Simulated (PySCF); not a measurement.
## Electronic structure of C$_{2}$H$_{8}$ClSi$_{4}$ (doublet) in real space

The calculation's input:

```
{"job": {"kind": "epr", "basis": "pcH-1"}, "charge": 0, "multiplicity": 2}
C      3.215781     0.094270    -0.914991
C      2.272976    -0.205130    -0.073005
Si     0.647803    -0.777307     0.446739
Si    -1.216887    -1.005635    -1.085240
Si    -2.356647     0.739012     0.025849
Si    -0.587070     0.924121     1.577654
Cl    -1.187242     0.326378     3.458392
H      3.167003    -0.113465    -1.982444
H      4.141335     0.565836    -0.602589
H      0.916341    -2.003169     1.218167
H     -0.873661    -0.777677    -2.496412
H     -1.849890    -2.333565    -1.144669
H     -3.703312     0.414207     0.514035
H     -2.589061     1.918931    -0.819436
H     -0.001882     2.241183     1.856038
```

Run with:

```sh
OMP_NUM_THREADS=1 python probes_run.py task.json out
```

Geometry: GFN2-xTB.

These are results of UKS B3LYP, pcH-1 on C Cl H Si, non-relativistic, mean-field spin-orbit, GIAO (PySCF 2.14.0, density-fitted response routines), not measurements.

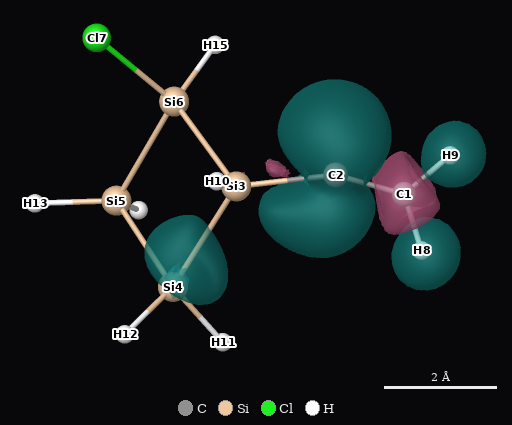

Figure 1. Isosurfaces of the spin density (α minus β) at +0.015 (teal) and −0.015 e/Å³ (pink), seen at a tilt.

Which atoms carry the spin?

The unpaired spin (1 electron) lies mostly on C2 (about 0.7), Si3 (about 0.1) and Si4 (about 0.1), in electrons by Hirshfeld's partition.

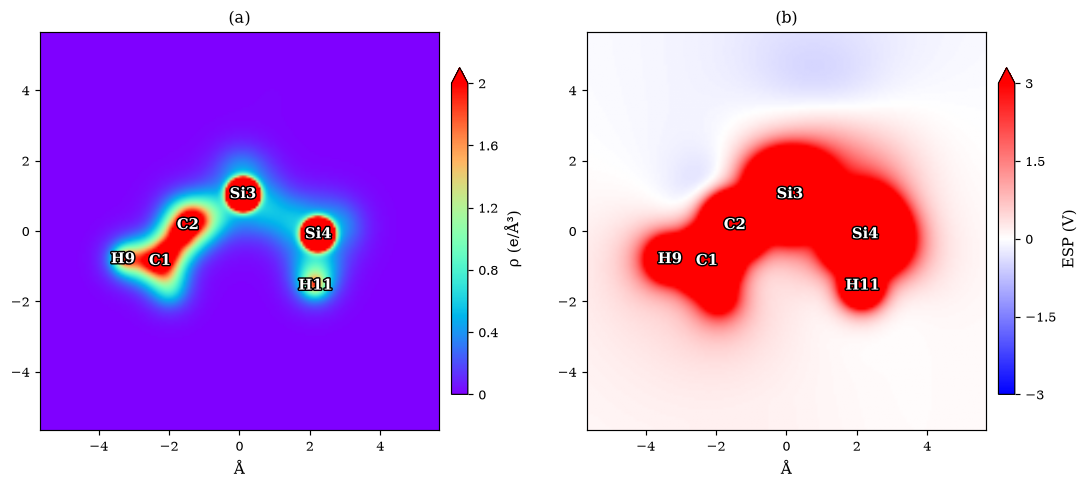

Figure 2. (a) electron density; (b) molecular electrostatic potential on the plane of atoms C2, Si3 and Si4.

What does the map show?

The plane passes through C, Si and H nuclei. C–C (1.30 Å): the density is about 2.4 e/Å³ at the midpoint. C–Si (1.80 Å): ρ is about 0.98 e/Å³ halfway. C–H (1.08 Å): the density is about 2 e/Å³ at the midpoint. Si–Si (2.42 Å): ρ is about 0.56 e/Å³ halfway. Si–H (1.47 Å): ρ at the midpoint is about 0.78 e/Å³. In this plane, outside the dense part of the molecule, the potential is most negative (−0.5 V) near Cl7, which lies off the plane.

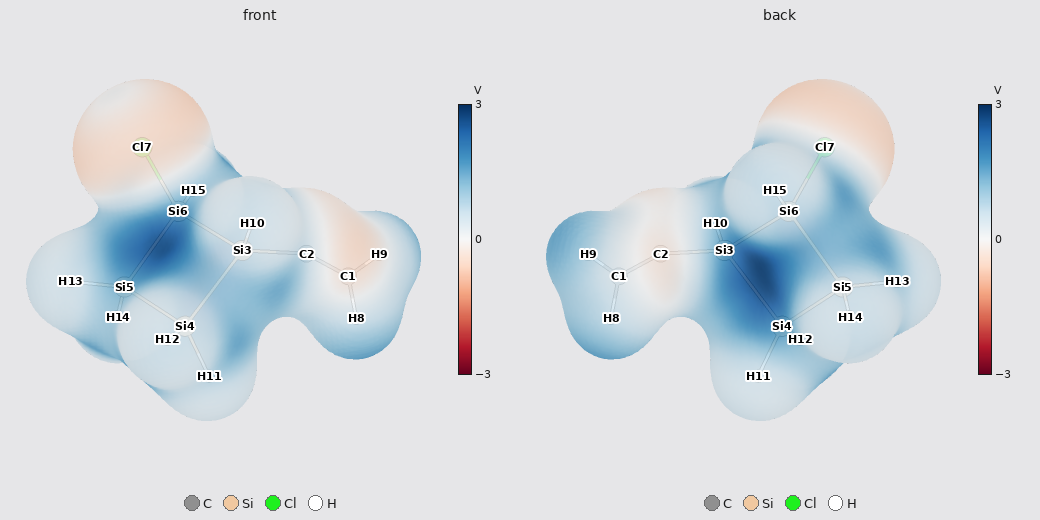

Figure 3. The molecular electrostatic potential painted on the density surface at 0.004 e/bohr³, seen from the front and from behind; red is negative and blue positive.

Which sites attract a positive test charge, and which a negative one?

A positive charge is drawn to the negative regions and a negative charge to the positive ones. The most negative region (about −0.6 V) lies over C2 and Cl7, the most positive (about +2.7 V) over Si3, Si4, Si5 and Si6.

Time and hardware: the PySCF run behind this (15 atoms in its input) needed 2.2 min of wall time on one thread of Arm Neoverse V2, with a peak memory of 1.2 GiB. The host was shared, so the time is rough.
